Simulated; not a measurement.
# 1T-GeS₂ bilayer: electron bands in an electric field

1T-GeS₂ bilayer, a = 3.374 Å in the plane. A PBEsol calculation by the program (a plane-wave cutoff of 420 eV and 18 × 18 × 1 k-points). The field stands at right angles to the layer. Each panel has its zero at its own valence-band top.

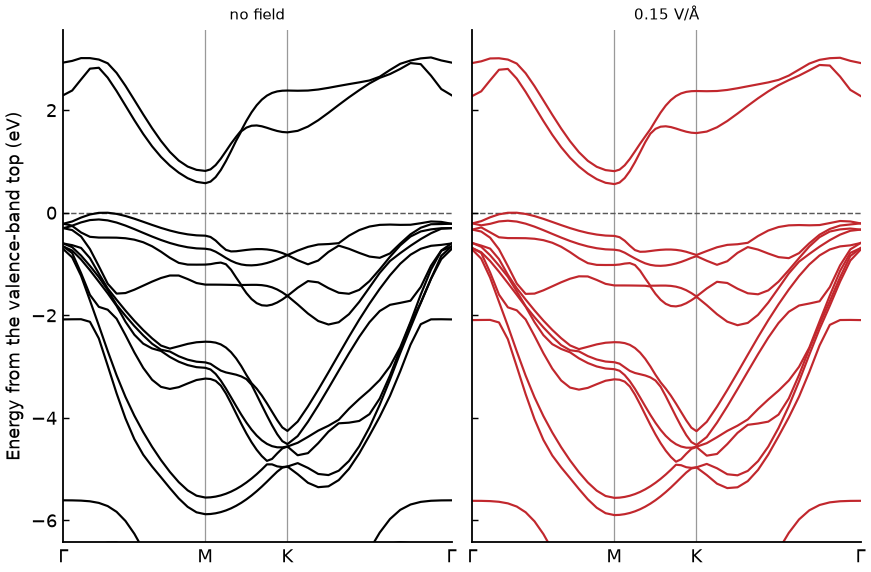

| field | gap on the path (eV) | smallest vertical gap (eV) | valence top | conduction bottom |
| --- | --- | --- | --- | --- |
| no field | 0.58 | 1.02 | between Γ and M (about 31 % of the way from Γ) | M |
| 0.15 V/Å | 0.56 | 1.01 | between Γ and M (about 31 % of the way from Γ) | M |

The gap on this path changes by less than 0.02 eV. Gaps from PBEsol tend to fall short of measured ones, often by a third or more. The run leaves out spin–orbit coupling, which splits some of these bands by up to a few tenths of an eV.

Wall times of the underlying runs (PBEsol-D3(BJ), GeS2, 6 atoms, k-mesh 18×18×1, cutoff 420 eV), all on 4 threads of Arm Neoverse V2, shared host:

| run | wall time |
| --- | --- |
| SCF, bands and DOS | 23 s |
| SCF and bands | 16 s |
